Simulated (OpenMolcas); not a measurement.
# Run report: SiN₂H₅, excited-state calculation (part 1 of 3)

SiN₂H₅, multiplicity 2, computed with MC-PDFT (tOreLYP)/ANO-XS-VDZ (OpenMolcas 26.06).

The geometry comes from this level: PBE0-D4/def2-TZVP.

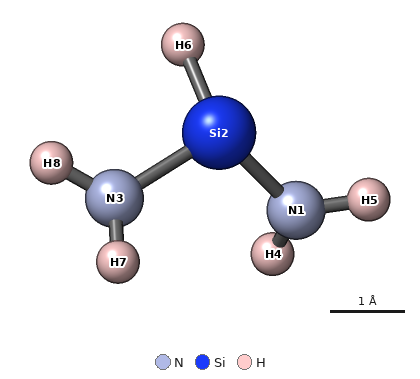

The input geometry (ball-and-stick view, seen at a tilt; atoms are numbered from 1 in the order of the input). Bond lengths as drawn: H–N 1.00 to 1.01 Å, H–Si 1.50 Å and N–Si 1.71 to 1.72 Å.

**Input file**
```
>>> EXPORT MOLCAS_PRINT=2

&gateway
 coord
 8
 bohr
 N     -1.94074873     1.17559862    -1.45187658
 Si     0.99720848     1.09585218    -0.09580911
 N      1.49193878    -1.98912572     0.80332258
 H     -3.43533312     0.27306543    -0.68899415
 H     -2.45021889     2.54999643    -2.65846671
 H      1.35379980     2.55887815     2.31510348
 H      1.38101185    -3.39016867    -0.48225811
 H      2.77581870    -2.38199978     2.15334292
 basis = ANO-XS-VDZ
 group = NoSym
 ricd

&seward

&rasscf
 fileorb = $CurrDir/step2.RasOrb
 spin = 2
 nactel = 3 0 0
 inactive = 15
 ras2 = 3
 ciroot = 5 5 1
 orblisting = Nothing
 xmsi

&mcpdft
 ksdft = T:OreLYP
 mspdft
 lambda = 0.25
```

Launched with:
```bash
export MOLCAS_MEM=1860
pymolcas step7.inp > step7.log
```

**Output**
```
--- Start Module: gateway ---

                                              &GATEWAY

                       available to each process: 1.9 GB of memory, 1 thread

++    Symmetry information:
      ---------------------

                    Character Table for C1

                             E
                    a        1  x, y, xy, Rz, z, xz, Ry, yz, Rx, I
--

++    Basis set information:
      ----------------------

      Basis set label: N.ANO-XS...3S2P.

      Electronic valence basis set:
      ------------------
      Associated Effective Charge   7.000000 au
      Associated Actual Charge      7.000000 au
      Nuclear Model: Finite nucleus - Gaussian distribution
        Gaussian exponent, Xi/bohr**(-2):  6.28656E+08

      Shell  nPrim  nBasis  Cartesian Spherical Contaminant
         s       8       3        X
         p       4       2        X

      Basis set label: SI.ANO-XS...4S3P.

      Electronic valence basis set:
      ------------------
      Associated Effective Charge  14.000000 au
      Associated Actual Charge     14.000000 au
      Nuclear Model: Finite nucleus - Gaussian distribution
        Gaussian exponent, Xi/bohr**(-2):  4.34677E+08

      Shell  nPrim  nBasis  Cartesian Spherical Contaminant
         s      11       4        X
         p       7       3        X

      Basis set label: N.ANO-XS...3S2P.

      Electronic valence basis set:
      ------------------
      Associated Effective Charge   7.000000 au
      Associated Actual Charge      7.000000 au
      Nuclear Model: Finite nucleus - Gaussian distribution
        Gaussian exponent, Xi/bohr**(-2):  6.28656E+08

      Shell  nPrim  nBasis  Cartesian Spherical Contaminant
         s       8       3        X
         p       4       2        X

      Basis set label: H.ANO-XS...2S.

      Electronic valence basis set:
      ------------------
      Associated Effective Charge   1.000000 au
      Associated Actual Charge      1.000000 au
      Nuclear Model: Finite nucleus - Gaussian distribution
        Gaussian exponent, Xi/bohr**(-2):  2.12482E+09

      Shell  nPrim  nBasis  Cartesian Spherical Contaminant
         s       4       2        X
--

++    Molecular structure info:
      -------------------------

                    ************************************************
                    **** Cartesian Coordinates / bohr, angstrom ****
                    ************************************************

     Center  Label                x              y              z                     x              y              z
        1      N1              -1.940749       1.175599      -1.451877             -1.027000       0.622100      -0.768300
        2      SI2              0.997208       1.095852      -0.095809              0.527700       0.579900      -0.050700
        3      N3               1.491939      -1.989126       0.803323              0.789500      -1.052600       0.425100
        4      H4              -3.435333       0.273065      -0.688994             -1.817900       0.144500      -0.364600
        5      H5              -2.450219       2.549996      -2.658467             -1.296600       1.349400      -1.406800
        6      H6               1.353800       2.558878       2.315103              0.716400       1.354100       1.225100
        7      H7               1.381012      -3.390169      -0.482258              0.730800      -1.794000      -0.255200
        8      H8               2.775819      -2.382000       2.153343              1.468900      -1.260500       1.139500

                    ***************************************
                    *    InterNuclear Distances / bohr    *
                    ***************************************

               1 N1            2 SI2           3 N3            4 H4            5 H5            6 H6
    1 N1       0.000000
    2 SI2      3.236800        0.000000
    3 N3       5.185050        3.251197        0.000000
    4 H4       1.905345        4.547117        5.623391        0.000000
    5 H5       1.898523        4.535031        6.937451        3.167600        0.000000
    6 H6       5.192076        2.842552        4.794674        6.097978        6.261552        0.000000
    7 H7       5.728917        4.518963        1.904716        6.054684        7.395930        6.573974
    8 H8       6.920991        4.507504        1.904010        7.328483        8.648096        5.143985

               7 H7            8 H8
    7 H7       0.000000
    8 H8       3.147743        0.000000

                    *******************************************
                    *    InterNuclear Distances / angstrom    *
                    *******************************************

               1 N1            2 SI2           3 N3            4 H4            5 H5            6 H6
    1 N1       0.000000
    2 SI2      1.712841        0.000000
    3 N3       2.743810        1.720460        0.000000
    4 H4       1.008265        2.406231        2.975770        0.000000
    5 H5       1.004655        2.399835        3.671141        1.676222        0.000000
    6 H6       2.747528        1.504214        2.537232        3.226911        3.313471        0.000000
    7 H7       3.031612        2.391332        1.007932        3.204001        3.913757        3.478797
    8 H8       3.662431        2.385268        1.007558        3.878066        4.576375        2.722079

               7 H7            8 H8
    7 H7       0.000000
    8 H8       1.665714        0.000000

                    **************************************
                    *    Valence Bond Angles / degree    *
                    **************************************
                          Atom centers                 Phi
                      4 H4       1 N1       5 H5       112.76
                      7 H7       3 N3       8 H8       111.47
--

            Nuclear Potential Energy            111.02871090 au

--- Stop Module: gateway /rc=_RC_ALL_IS_WELL_ ---

--- Start Module: seward ---

                                              &SEWARD

                       available to each process: 1.9 GB of memory, 1 thread

               SEWARD will generate:
                  Multipole Moment integrals up to order  2
                  Kinetic Energy integrals
                  Nuclear Attraction integrals (finite nuclei - Gaussian type)
                  One-Electron Hamiltonian integrals
                  Velocity integrals
                  Orbital angular momentum around (  0.3480   0.3093  -0.1822 )
                  Velocity quadrupole around (  0.3480   0.3093  -0.1822 )
                  RI decomposed two-electron repulsion integrals stored Cholesky style
                   - acCD auxiliary basis
                   - CD Threshold:   1.00E-04

                   Integrals are discarded if absolute value <: 1.00E-14
                   Integral cutoff threshold is set to       <: 1.00E-16

            Nuclear Potential Energy            111.02871090 au

      Basis set specifications :
      Symmetry species         a
      Basis functions           41

--- Stop Module: seward /rc=_RC_ALL_IS_WELL_ ---

--- Start Module: rasscf ---

                                              &RASSCF

                       available to each process: 1.9 GB of memory, 1 thread

      Header of the ONEINT file:
      --------------------------

      OrdInt status: non-squared

      Cartesian coordinates in angstrom:
      -----------------------------------------------------
      No.  Label        X            Y            Z
      -----------------------------------------------------
       1   N1        -1.02700000   0.62210000  -0.76830000
       2   SI2        0.52770000   0.57990000  -0.05070000
       3   N3         0.78950000  -1.05260000   0.42510000
       4   H4        -1.81790000   0.14450000  -0.36460000
       5   H5        -1.29660000   1.34940000  -1.40680000
       6   H6         0.71640000   1.35410000   1.22510000
       7   H7         0.73080000  -1.79400000  -0.25520000
       8   H8         1.46890000  -1.26050000   1.13950000
      -----------------------------------------------------
      Nuclear repulsion energy =  111.02871090

++    Wave function specifications:
      -----------------------------

      Number of closed shell electrons          30
      Number of electrons in active shells       3
      Max number of holes in RAS1 space          0
      Max nr of electrons in RAS3 space          0
      Number of inactive orbitals               15
      Number of active orbitals                  3
      Number of secondary orbitals              23
      Spin quantum number                      0.5
      State symmetry                             1
--

++    Orbital specifications:
      -----------------------

      Symmetry species                           1
                                                 a
      Frozen orbitals                            0
      Inactive orbitals                         15
      Active orbitals                            3
      RAS1 orbitals                              0
      RAS2 orbitals                              3
      RAS3 orbitals                              0
      Secondary orbitals                        23
      Deleted orbitals                           0
      Number of basis functions                 41
--

++    CI expansion specifications:
      ----------------------------

      Number of CSFs                             8
      Number of determinants                     9
      Number of root(s) required                 5
      Root chosen for geometry opt.              5
      CI roots used                              1     2     3     4     5
      weights                                0.200 0.200 0.200 0.200 0.200
      highest root included in the CI            5
      max. size of the explicit Hamiltonian      8
--

++    Optimization specifications:
      ----------------------------

      RASSCF algorithm: LK RI/DF
      Maximum number of macro iterations       200
      Maximum number of SX iterations          100
      Threshold for RASSCF energy            1.000E-08
      Threshold for max MO rotation          1.000E-01
      Threshold for max BLB element          1.000E-04
      Level shift parameter                  5.000E-01
      Make Quasi-Newton update
--

      The MO-coefficients are taken from the file:
      step2.RasOrb
      Title: RASSCF average (pseudo-natural) orbitals

      Total molecular charge    0.00

      ************************************************************************************************************************
      *                                            Wave function control section                                             *
      ************************************************************************************************************************

                                         RASSCF iterations: Energy and convergence statistics
                                         ----------------------------------------------------

          iter iter root      energy       change     param      element    value   shift minimum  type update hh:mm:ss
 Nr of preliminary CI iterations:   1
        1   1    3    0  -400.30378545    0.00E+00   1.43E-05   15  23 1 -6.06E-06   0.33   0.00    SX    NO    0:00:00
        2   1    3    0  -400.30378545   -9.25E-10  -1.22E-05   18  20 1  4.21E-06   0.33   0.00    SX    NO    0:00:00
        3   1    3    0  -400.30378545   -4.07E-10  -1.04E-05   18  20 1  3.61E-06   0.33   0.00    SX    NO    0:00:00
        4   1    2    0  -400.30378545   -2.19E-10  -8.95E-06   18  20 1  3.09E-06   0.33   0.00    SX    NO    0:00:00
      Convergence after  4 iterations
        5   1    2    0  -400.30378545   -1.32E-10  -8.95E-06   18  20 1  2.66E-06   0.33   0.00    SX    NO    0:00:00

 =======================================================================

           Do_Rotate.txt is found in scratch directory.
           Following properties are for XMS intermediate states.

 =======================================================================

      ************************************************************************************************************************
                                                      Wave function printout:
                       occupation of active orbitals, and spin coupling of open shells (u,d: Spin up or down)
      ************************************************************************************************************************

      Note: transformation to natural orbitals
      has been made, which may change the order of the CSFs.

      printout of CI-coefficients larger than  0.05 for root  1
      energy=    -400.515029
      conf/sym  111     Coeff  Weight
             1  2u0   0.98814 0.97642
             2  u20  -0.15197 0.02310

      printout of CI-coefficients larger than  0.05 for root  2
      energy=    -400.278931
      conf/sym  111     Coeff  Weight
             2  u20  -0.11001 0.01210
             3  20u  -0.96588 0.93293
             4  udu   0.21604 0.04667
             7  u02  -0.08806 0.00775

      printout of CI-coefficients larger than  0.05 for root  3
      energy=    -400.324151
      conf/sym  111     Coeff  Weight
             1  2u0   0.15214 0.02315
             2  u20   0.97925 0.95893
             3  20u  -0.09909 0.00982
             7  u02  -0.07111 0.00506

      printout of CI-coefficients larger than  0.05 for root  4
      energy=    -400.212529
      conf/sym  111     Coeff  Weight
             4  udu  -0.09153 0.00838
             6  uud  -0.99441 0.98885

      printout of CI-coefficients larger than  0.05 for root  5
      energy=    -400.188287
      conf/sym  111     Coeff  Weight
             3  20u   0.20921 0.04377
             4  udu   0.96905 0.93906
             6  uud  -0.08903 0.00793
             7  u02   0.09332 0.00871

      Natural orbitals and occupation numbers for root  1
      sym 1:   1.999213   1.000177   0.000610

      Natural orbitals and occupation numbers for root  2
      sym 1:   1.984001   0.028095   0.987904

      Natural orbitals and occupation numbers for root  3
      sym 1:   1.009624   1.969142   0.021234

      Natural orbitals and occupation numbers for root  4
      sym 1:   0.997630   0.929335   1.073035

      Natural orbitals and occupation numbers for root  5
      sym 1:   1.294141   0.696045   1.009815

      ************************************************************************************************************************
      *                                                    Final results                                                     *
      ************************************************************************************************************************

++    Final optimization conditions:
      ------------------------------
```

Run time: the OpenMolcas run behind this (8 atoms in its input) needed 5.7 s on one thread of Arm Neoverse V1. The host was shared, so the time is rough.
